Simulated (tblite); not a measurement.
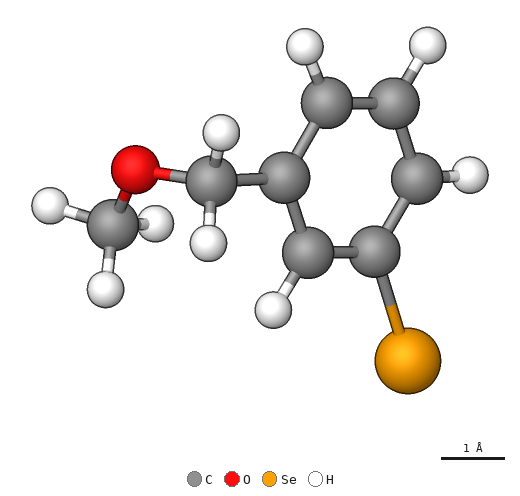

This is the input geometry for a relaxation of C$_{8}$H$_{9}$OSe (charge −1). A ball-and-stick model, seen at a tilt.

All numbers below come from GFN2-xTB geometry optimisation, gas phase (tblite 0.8.0).

```xyz
19

C     2.4597    0.0645   -0.8367
O     2.3006   -0.5365    0.3805
C     1.3301   -0.0433    1.2033
C    -0.0415   -0.1064    0.6171
C    -0.8858   -1.2019    0.8121
C    -2.1440   -1.2022    0.2386
C    -2.5482   -0.1043   -0.5097
C    -1.7025    0.9691   -0.6750
Se   -2.2761    2.5629   -1.7594
C    -0.4507    0.9929   -0.1223
H     3.2833   -0.4641   -1.3549
H     2.7836    1.1147   -0.7298
H     1.5692   -0.0251   -1.4871
H     1.6186    1.0037    1.4494
H     1.3160   -0.6142    2.1448
H    -0.4983   -2.0194    1.4139
H    -2.8154   -2.0537    0.3796
H    -3.5443   -0.1621   -0.9278
H     0.2360    1.8344   -0.2441
```

Q: What does the optimiser find from here?

A: The largest moves after the best rigid fit, 0.40 Å, are those of H11 and H19. By element the largest moves are H 0.40 Å, Se 0.40 Å, C 0.26 Å, O 0.17 Å. Some distances before and after: C8–Se9 2.011 → 1.878 Å, O2–C3 1.365 → 1.423 Å, C1–O2 1.367 → 1.404 Å, C8–C10 1.369 → 1.392 Å. Bond angles that change, for instance: O2–C3–H15 109.7° → 104.5°, C8–C7–H18 124.1° → 119.0°, C6–C7–H18 115.7° → 120.7°. Over 102 geometry steps the energy falls by 8.56 kcal/mol.

History of the run:

| step | E − E(0), kcal/mol |
| --- | --- |
| 0 | 0.00 |
| 1 | -4.83 |
| 2 | -6.39 |
| 3 | -7.08 |
| 4 | -7.44 |
| 5 | -7.71 |
| 6 | -7.87 |
| 7 | -7.99 |
| 8 | -8.06 |
| 9 | -8.12 |
| 10 | -8.17 |
| 15 | -8.25 |
| 20 | -8.29 |
| 25 | -8.32 |
| 29 | -8.34 |
| 34 | -8.35 |
| 39 | -8.38 |
| 44 | -8.41 |
| 49 | -8.43 |
| 54 | -8.46 |
| 58 | -8.48 |
| 63 | -8.49 |
| 68 | -8.49 |
| 73 | -8.50 |
| 78 | -8.50 |
| 83 | -8.52 |
| 87 | -8.53 |
| 92 | -8.54 |
| 97 | -8.55 |
| 102 | -8.56 |

The structure at the end:

```xyz
19

C     2.4801   -0.1965   -0.8078
O     2.3064   -0.6493    0.5099
C     1.3430    0.1108    1.2306
C    -0.0396    0.0463    0.6315
C    -0.7585   -1.1438    0.6791
C    -2.0095   -1.2122    0.0888
C    -2.5475   -0.1120   -0.5468
C    -1.8379    1.0840   -0.6024
Se   -2.5532    2.5864   -1.4734
C    -0.5805    1.1469   -0.0089
H     3.2177   -0.8528   -1.2686
H     2.8494    0.8380   -0.8237
H     1.5442   -0.2396   -1.3751
H     1.6765    1.1591    1.2908
H     1.3509   -0.3209    2.2369
H    -0.3308   -2.0077    1.1707
H    -2.5697   -2.1392    0.1265
H    -3.5224   -0.1641   -1.0097
H    -0.0284    2.0758   -0.0561
```

The end point in the same view:

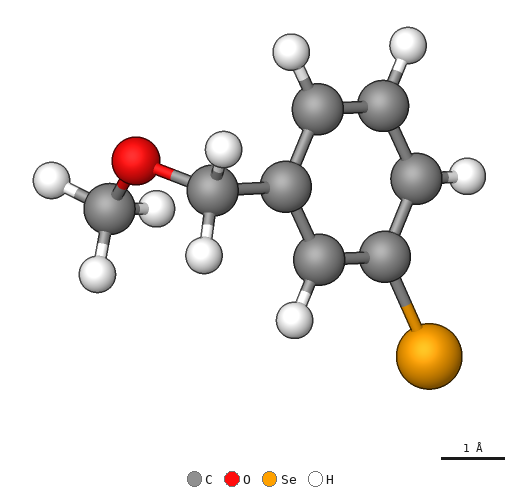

Cost: the GFN2-xTB geometry optimisation behind this (19 atoms in its input) took 0.64 s of wall time on one thread of Arm Neoverse V2, with a peak memory of 0.18 GiB. The host was shared, so the time is rough.
